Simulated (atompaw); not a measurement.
**Ce: pseudopotential generation**

System: cerium (Ce, Z = 58), core [Xe] 4f1, reference valence 5d1 6s2 6p0, valence charge 3.
Method: PAW (atompaw) potential, PBE, scalar-relativistic, made with atompaw 4.2.0.5.

**The input**
```
Ce 58
GGA-PBE scalarrelativistic loggrid 2001 logderivrange -2 5 176
6 6 5 4 0 0
6 1 0
5 2 1
4 3 1
0 0 0
c
c
c
c
c
v
c
c
c
c
v
c
c
v
c
2
3.00 2.70 2.50 1.55
y
1.2
n
y
2.85
n
y
1.85
n
custom polynom gramschmidtortho sinc
3 0 troulliermartins
3.00
3.00
3.00
3.00
3.00
3.00
```

The lines that ask for output files, and the closing END, are left off the end of the input.

Command:
```bash
atompaw < Ce.input > Ce.log
```

**Output**
```
 Completed calculations for Ce (AE)

 Exchange-correlation type: GGA, Perdew-Burke-Ernzerhof

 Radial integration grid is logarithmic
 r0 =   1.1590330E-04 h =   6.7223912E-03   n =      2001 rmax =   8.0000000E+01

 Scalar relativistic calculation

 AEatom converged in  36 iterations
   nz     =  58.00
   delta  =       9.979280232230E-15

 All Electron Orbital energies:
  n  l      occupancy      energy
  1  0      2.0000000E+00 -2.9598823E+03
  2  0      2.0000000E+00 -4.7391843E+02
  3  0      2.0000000E+00 -1.0205101E+02
  4  0      2.0000000E+00 -2.0649641E+01
  5  0      2.0000000E+00 -2.9833152E+00
  6  0      2.0000000E+00 -2.7523782E-01
  2  1      6.0000000E+00 -4.2442432E+02
  3  1      6.0000000E+00 -8.6312450E+01
  4  1      6.0000000E+00 -1.5512634E+01
  5  1      6.0000000E+00 -1.7070221E+00
  6  1      0.0000000E+00 -9.9091478E-02
  3  2      1.0000000E+01 -6.3963724E+01
  4  2      1.0000000E+01 -8.1204777E+00
  5  2      1.0000000E+00 -2.2483711E-01
  4  3      1.0000000E+00 -3.9553126E-01

 Total energy
   Total                    :   -17720.91305560096225

 ---
 Completed calculations for Ce (SC)

 Exchange-correlation type: GGA, Perdew-Burke-Ernzerhof

 Radial integration grid is logarithmic
 r0 =   1.1590330E-04 h =   6.7223912E-03   n =      2001 rmax =   8.0000000E+01

 Scalar relativistic calculation

 SCatom converged in   3 iterations
   nz     =  58.00
   delta  =       8.840975943148E-18

 Valence Electron Orbital energies:
  n  l      occupancy      energy
   6  0      2.0000000E+00 -2.7523782E-01
   6  1      0.0000000E+00 -9.9091477E-02
   5  2      1.0000000E+00 -2.2483711E-01

 Total energy
   Total                    :   -17720.91305560055844
   Valence                  :     -419.50155763811222

 PAW parameters:
       lmax =            2
         rc =    3.0085632617919149
        irc =         1513
   rc_shape =    2.7017508043038609
    rc_vloc =    2.5091659647512641
    rc_core =    1.5567999185402970
   Vloc: Norm-conserving Troullier-Martins with l= 3;e=   0.0000E+00
   Projector type: polynomial pseudization + Gram-Schmidt ortho.
   Sinc^2 compensation charge shape zeroed at   2.7018E+00

 Number of basis functions     6
 No.   n  nodes  l      Energy         Cp coeff         Occ
  1    6    5    0   -0.2752378E+00  0.1000000E+01  0.2000000E+01
  2  999    6    0    0.1200000E+01 -0.1823093E+01  0.0000000E+00
  3    6    4    1   -0.9909148E-01  0.1000000E+01  0.0000000E+00
  4  999    5    1    0.2850000E+01  0.7269554E+00  0.0000000E+00
  5    5    2    2   -0.2248371E+00  0.1000000E+01  0.1000000E+01
  6  999    3    2    0.1850000E+01  0.8968053E-01  0.0000000E+00

 Eigenvalues of overlap operator (in the basis of projectors):
    1        1.13916291E+00
    2        1.99313585E+00
    3        2.34475525E+00
    4        3.09453841E+01
    5        5.73155143E+02
    6        1.60269610E+04

 Orbital leakage outside PAW augmentation regions
   orb  is_core?  %out_of_sphere
   1 0    T           0.00
   2 0    T           0.00
   3 0    T           0.00
   4 0    T           0.00
   5 0    T           0.90
   6 0    F          83.22
   2 1    T           0.00
   3 1    T           0.00
   4 1    T           0.00
   5 1    T           3.82
   6 1    F          94.94
   3 2    T           0.00
   4 2    T           0.00
   5 2    F          39.94
   4 3    T           1.65

 Summary of PAW energies
   Total valence energy     :   -419.50155750200958
   Smooth energy            :     -6.61627534569729
   One center               :   -412.88528215631226
   Smooth kinetic           :      1.92694025859644
   Vloc energy              :      2.85384770416420
   Smooth exch-corr         :    -15.31202235498692
   One-center xc            :   -403.07672131130403
```

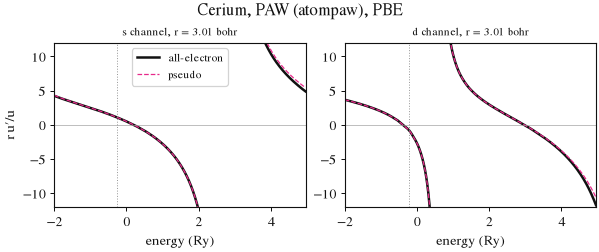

**Figure 1.** Logarithmic derivatives r u′/u at the test radius against energy, all-electron atom (solid) and pseudo-atom (dashed). Here u = r R(r). The dotted line marks the reference energy of the channel. Not drawn: p: not judged, the stored energies step over a narrow level.

- Zeros of the logarithmic derivative: s: all-electron 0.2 Ry, pseudo 0.2 Ry; d: all-electron -0.4 and 3.0 Ry, pseudo -0.4 and 3.0 Ry.
- Poles, where the radial function vanishes at the test radius: s: all-electron at 2.8 Ry, pseudo at 2.8 Ry; d: all-electron at 0.6 Ry, pseudo at 0.6 Ry. The potential isn't sound: its ghost test gives ghost states below the valence levels: s at -355.1 eV, d at -176.8 eV, p at -134.9 eV, s at -38.4 eV, p at -21.7 eV.

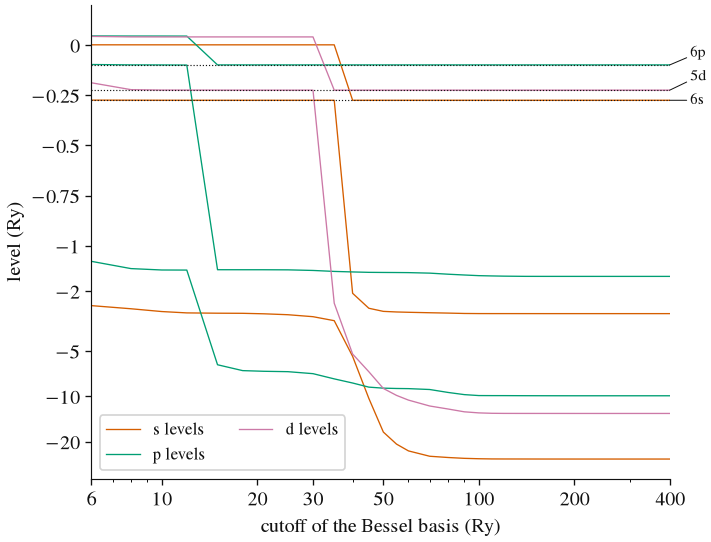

**Figure 2.** The pseudo-atom Hamiltonian at the reference potential is diagonalised in spherical Bessel functions (20 bohr box) up to the cutoff. Curves: the lowest levels of each channel that holds a bound state. Dotted lines: the all-electron valence levels.

- Ghost states: below the valence levels: s at -355.1 eV, d at -176.8 eV, p at -134.9 eV, s at -38.4 eV, p at -21.7 eV. A ghost is a state of the pseudo-atom that lies below a valence level of its channel, or is bound in a channel without one, and matches no all-electron valence level; bound levels above the valence ones can be real empty states. In Ry: s -26.10, d -13.00, p -9.92, s -2.82, p -1.60.
- Onset of the ghost: the lowest s curve lies clearly below the lowest valence level of its channel already at the lowest cutoff, 6 Ry, and ends at -26.10 Ry.
- All-electron valence levels: 6s: -0.28 Ry; 6p: -0.10 Ry; 5d: -0.22 Ry.

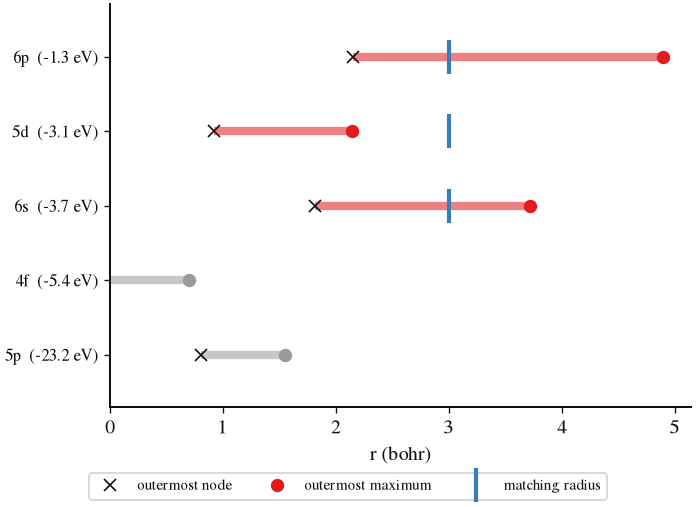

**Figure 3.** Outer shells of the all-electron reference atom: each bar runs from the outermost node (or the nucleus) to the outermost maximum of u(r); the tick is the radius chosen for the pseudo-wave. Shells without a tick have no pseudo-wave of their own. Levels, nodes and maxima are from ld1.x, scalar-relativistic.

- Radii against the shells: 6s: 3.00 bohr, between node and maximum; 5d: 3.00 bohr, outside the maximum; 6p: 3.00 bohr, between node and maximum.

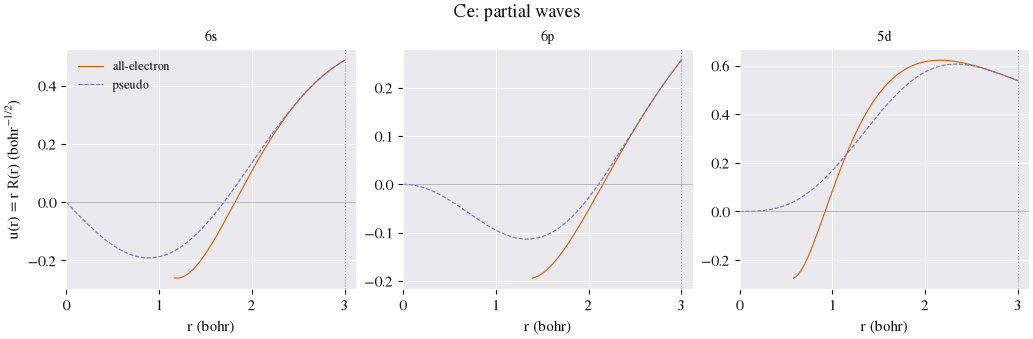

**Figure 4.** Pseudo-waves (dashed) against the all-electron radial functions (solid). Dotted lines mark the matching radii. The innermost oscillations of some all-electron curves aren't drawn. Pseudo-waves: 6s has a node at about 1.7 bohr; 6p has a node at about 2.1 bohr; 5d has no node. The node in 6s and 6p is a flaw: the lowest valence state of a channel should be nodeless.

**Summary**

- outcome: generated, with a ghost state
- cutoffs needed: 8 Ry and 10 Ry (the cutoffs, on a coarse ladder, from which the occupation-weighted sum of valence levels, in a spherical-Bessel basis at the reference potential, stays within 10 and 1 mRy of its value at 400 Ry); ghost states and empty shells don't enter this sum
- ghost test: ghost states below the valence levels: s at -355.1 eV, d at -176.8 eV, p at -134.9 eV, s at -38.4 eV, p at -21.7 eV (spherical-Bessel basis up to 400 Ry, 20 bohr box)
- lowest eigenvalue of the overlap operator S in a Bessel basis (separate test): 0.16 (s channel)
- overlap eigenvalues printed by atompaw (projector basis): 1.14, 1.99, 2.34, 30.9, 573, 1.6e+04
- share of each valence orbital outside the PAW sphere: 6s 83 %, 6p 95 %, 5d 40 %
- clearest signs, in the scattering phases, of states that the all-electron atom lacks: p near 1.5 Ry
- range over which the phases arctan(r u′/u) at the test radius agree within 0.05 rad (a looser test near the poles than one of phase shifts): s: over the whole range computed; d: over the whole range computed; p: not judged, the stored energies step over a narrow level
- valence energy, all-electron and PAW: −419.5016 and −419.5016 Ry
- hardware: 1 CPU thread, shared host
- wall time: 8.8 s

**Remarks**

The potential has a bound ghost state, so it can't be used as it stands. The open f shell is frozen into the core, so the potential fits one valence alone and carries no f magnetism.
